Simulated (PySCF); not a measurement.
**Run report: C₄H₁₅F₃Si₄, NMR shielding calculation**

The run: NMR shielding calculation of C₄H₁₅F₃Si₄. Method and program: GIAO wB97X-D/6-31G* NMR shielding, non-relativistic, gas phase (PySCF 2.14.0).

The geometry comes from this level: GFN2-xTB. Figures and captions count atoms from 1; the log counts them from 0 in places.

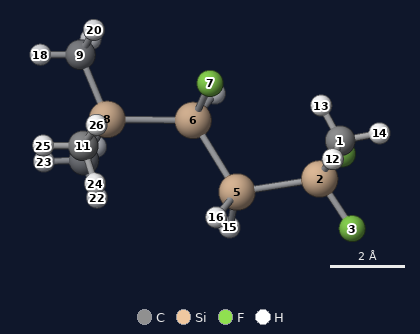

*The structure (ball-and-stick view, seen at a tilt; atoms are numbered from 1 in the order of the input).*

### Input
```
{"job": {"xc": "wB97X-D", "basis": "6-31G*", "kind": "nmr", "pop": false}, "charge": 0, "multiplicity": 1}
C      4.596842     0.739209     0.096037
Si     3.783912    -0.900921    -0.372870
F      4.804955    -2.075649     0.052540
F      3.909926    -1.052696    -1.974927
Si     1.594164    -1.309166     0.204471
Si     0.072000     0.136265    -0.803545
F      0.717840     1.610961    -0.499844
Si    -2.148471     0.256453    -0.092966
C     -3.135239     1.652928    -0.952687
C     -3.006714    -1.409927    -0.457405
C     -2.208082     0.551052     1.795743
H      4.737887     0.824620     1.169461
H      3.986882     1.579662    -0.221975
H      5.571899     0.840411    -0.375369
H      1.217374    -2.699360    -0.109305
H      1.481371    -1.243964     1.675913
H      0.216754     0.127686    -2.267465
H     -4.151289     1.726733    -0.572723
H     -3.197870     1.487088    -2.024599
H     -2.657236     2.616432    -0.800511
H     -3.014966    -1.631348    -1.520252
H     -2.502047    -2.230774     0.043508
H     -4.038141    -1.407017    -0.118385
H     -1.726756    -0.260915     2.333820
H     -3.228539     0.624467     2.161404
H     -1.697500     1.470380     2.067026
```

The first line tells a small driver script what to run in PySCF; the rest is the geometry in Å.

Machine: 1 CPU thread, shared host.

Run as:
```bash
OMP_NUM_THREADS=1 python <driver script> task.json out
```

### The program's output
```
coarse grid: 23400 points
cycle   1  E = -1618.8256339613  dE =  6.750e-01  |g| = 1.028e+00  |ddm| = 4.253e+00
cycle   2  E = -1618.8026808734  dE =  2.295e-02  |g| = 1.195e+00  |ddm| = 1.817e+00
cycle   3  E = -1619.0325242505  dE = -2.298e-01  |g| = 7.446e-02  |ddm| = 9.496e-01
cycle   4  E = -1619.0337984445  dE = -1.274e-03  |g| = 3.448e-02  |ddm| = 9.952e-02
cycle   5  E = -1619.0341218236  dE = -3.234e-04  |g| = 5.907e-03  |ddm| = 4.105e-02
cycle   6  E = -1619.0341303679  dE = -8.544e-06  |g| = 2.931e-03  |ddm| = 9.051e-03
final grid: 207928 points
cycle   7  E = -1618.9537489492  dE = -1.300e-04  |g| = 1.002e-02  |ddm| = 4.397e-02
cycle   8  E = -1618.9537510669  dE = -2.118e-06  |g| = 1.074e-02  |ddm| = 1.889e-02
cycle   9  E = -1618.9537699310  dE = -1.886e-05  |g| = 7.500e-04  |ddm| = 7.732e-03
cycle  10  E = -1618.9537700659  dE = -1.349e-07  |g| = 4.101e-04  |ddm| = 1.264e-03
cycle  11  E = -1618.9537701101  dE = -4.416e-08  |g| = 4.974e-05  |ddm| = 5.117e-04
cycle  12  E = -1618.9537701111  dE = -1.029e-09  |g| = 2.202e-05  |ddm| = 1.171e-04
cycle  13  E = -1618.9537701113  dE = -1.860e-10  |g| = 1.021e-05  |ddm| = 5.282e-05
```

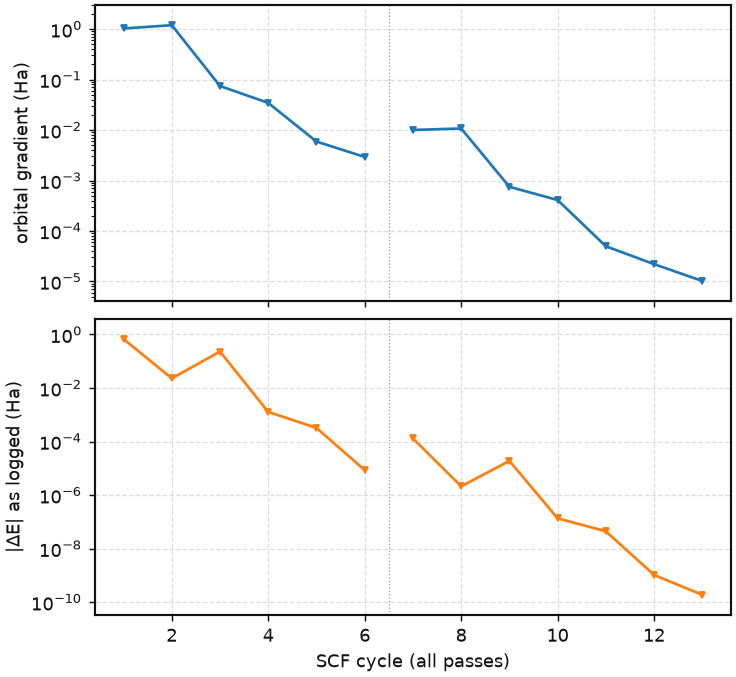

*Convergence of the self-consistent field: orbital gradient and size of the energy change against the SCF cycle. The dotted line marks the change from a coarse to the final integration grid.*

The first 6 cycles use a coarse grid, the final grid takes over at cycle 7, and the field converges after 13 cycles in all.

```
converged SCF energy = -1618.9537701113

GIAO shielding tensors (ppm)
atom      isotropic    diamagn.    paramagn.     s11        s22        s33       span
  0 C      190.755     253.874     -63.119    181.050    185.033    206.182     25.132
  1 Si     371.392     872.948    -501.557    321.432    361.457    431.286    109.854
  2 F      323.859     461.136    -137.277    247.682    358.654    365.242    117.559
  3 F      323.818     469.198    -145.380    242.590    350.643    378.221    135.631
  4 Si     511.155     887.160    -376.005    504.001    507.384    522.080     18.079
  5 Si     358.262     882.560    -524.299    259.716    336.648    478.421    218.705
  6 F      455.230     474.051     -18.821    390.242    476.465    498.983    108.741
  7 Si     427.378     880.788    -453.410    411.676    425.180    445.278     33.603
  8 C      197.962     251.409     -53.446    193.485    197.327    203.075      9.590
  9 C      199.332     252.382     -53.049    195.546    200.563    201.888      6.342
 10 C      198.074     254.038     -55.964    194.066    198.007    202.150      8.084
 11 H       32.187      30.344       1.843     28.616     29.872     38.072      9.455
 12 H       32.108      33.751      -1.642     27.504     31.224     37.597     10.093
 13 H       31.803      25.645       6.158     27.405     28.797     39.206     11.801
 14 H       29.226      32.860      -3.634     25.054     28.151     34.472      9.419
 15 H       29.074      34.656      -5.581     25.270     28.447     33.506      8.236
 16 H       25.975      32.724      -6.749     23.767     25.189     28.967      5.200
 17 H       32.239      29.440       2.799     27.746     29.866     39.105     11.359
 18 H       32.250      30.680       1.570     27.748     29.689     39.312     11.565
 19 H       32.086      31.389       0.697     27.415     30.181     38.663     11.247
 20 H       32.587      31.447       1.140     28.393     30.002     39.367     10.974
 21 H       32.680      32.744      -0.063     27.873     31.099     39.069     11.196
 22 H       32.417      29.874       2.544     28.118     29.768     39.366     11.248
 23 H       32.325      33.856      -1.531     27.801     30.357     38.816     11.015
 24 H       32.286      30.975       1.311     27.718     29.819     39.321     11.603
 25 H       32.151      33.319      -1.168     28.121     29.870     38.463     10.341
```

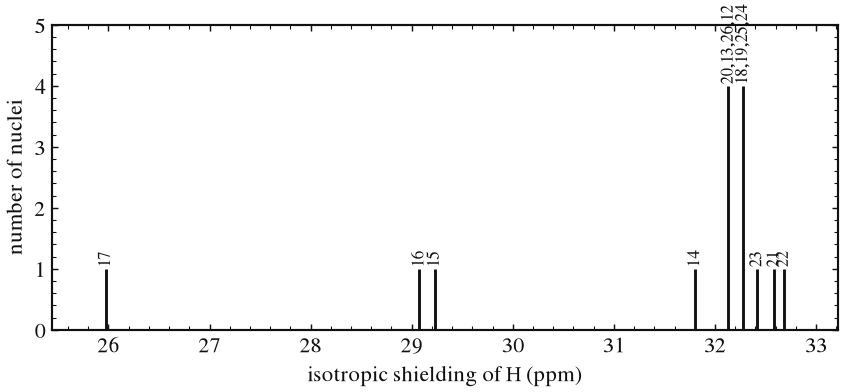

*Isotropic shieldings of the hydrogen nuclei in this fixed geometry, labelled by atom number; shielding grows to the right, so chemical shift grows to the left.*

The least shielded is H17 (26.0 ppm), the most shielded H22 (32.7 ppm).

### Key numbers

| quantity | value |
| --- | --- |
| outcome | converged |
| total energy | −1618.953770 hartree |
| HOMO | −9.28 eV |
| LUMO | 0.68 eV |
| dipole moment | 3.51 D |
| isotropic shielding, C | 190.8 to 199.3 ppm |
| isotropic shielding, Si | 358.3 to 511.2 ppm |
| isotropic shielding, F | 323.8 to 455.2 ppm |
| isotropic shielding, H | 26.0 to 32.7 ppm |
| wall time | 70 s |
| peak memory | 1.1 GiB |

Hardware: one thread of Intel Xeon at 2.8 GHz. The machine was shared with other jobs.
